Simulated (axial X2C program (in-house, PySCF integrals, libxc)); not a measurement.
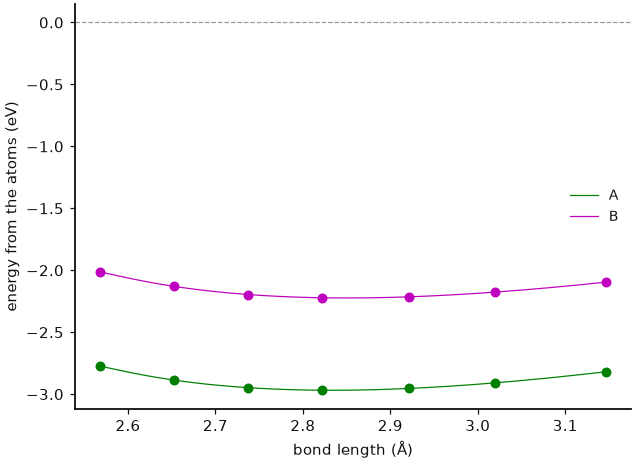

Energy from the atoms of AtNa without and with spin-orbit coupling, each for the lowest determinant of its search; each curve counts from its own atoms. Two-component run: Diatomic molecule, all-electron two-component X2C with atomic mean field, collinear spin, one determinant with the occupation by ω held, energies from the lowest atomic determinants, closed shells restricted. Computed with an in-house axial X2C program; basis dyall-cv3z; with the Gaunt term; method CCSD(T); correlated electrons 8; virtual cutoff 25 Eh; natural virtual spinors 80; Ω = 0. The other run uses one-electron spin-free X2C with complex orbitals, without the two-electron relativistic terms, so the difference isn't spin-orbit coupling alone; closed shells. Splines pass through the computed points, which are marked.

The curves are spin-free and two-component. Which is which?

Answer. A: spin-free (−2.77 eV at 2.57 Å); B: two-component (−2.01 eV at 2.57 Å).

Cost: of two timed runs behind this (inputs of 2 atoms), the shorter took 11 s of wall time and the longer 15 s, on one thread of Arm Neoverse V1. The hosts were shared with other jobs, which can slow a run.
